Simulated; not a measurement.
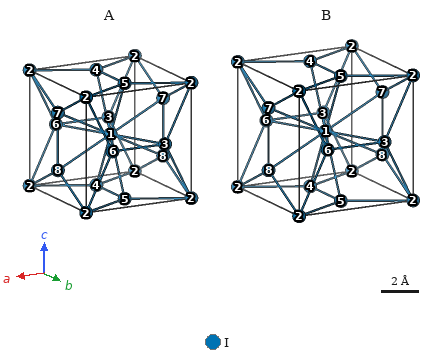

Two geometries of a crystal of I (built on the beta-tungsten (A15)_223 type), drawn at one scale. One is the start of a relaxation, the other its converged end. A ball-and-stick model of the cell of the calculation, seen from a free direction.

All numbers below come from DFT r2SCAN, scalar-relativistic, plane waves, PAW. (plane-wave cutoff 500 eV; k-point mesh 6 × 6 × 6; occupations gaussian; smearing width 0.1 eV; no spin polarisation; cell and atoms relaxed; force threshold 0.01 eV/Å; at most 80 steps)

### Which of the two is the end point?

Structure A is the relaxed one. Case: beta-tungsten (A15) type (Pm-3n, No. 223). The atoms keep their places relative to the cell (all moves are under 0.005 Å). The volume changes by −21.3 %, with a = b = c 7.135 → 6.588 Å (−7.7 %). Some distances before and after: I1–I3 3.989 → 3.683 Å, I3–I6 3.568 → 3.294 Å. The space group stays Pm-3n (No. 223). Over 4 accepted moves (5 points after the start) the energy falls by 131 meV per atom. All forces vanish by symmetry, so only the cell relaxes. Pressure: −3.33 GPa at the start and −0.02 GPa at the end. At 1 point the geometry stayed and the basis and grid were re-selected for the new cell (energy shift of 1.0 meV per atom at most each time).

Time and hardware: the r2SCAN cell relaxation behind this (8 atoms in its input) needed 5 min of wall time on one thread (processor not recorded). The program was a development build.
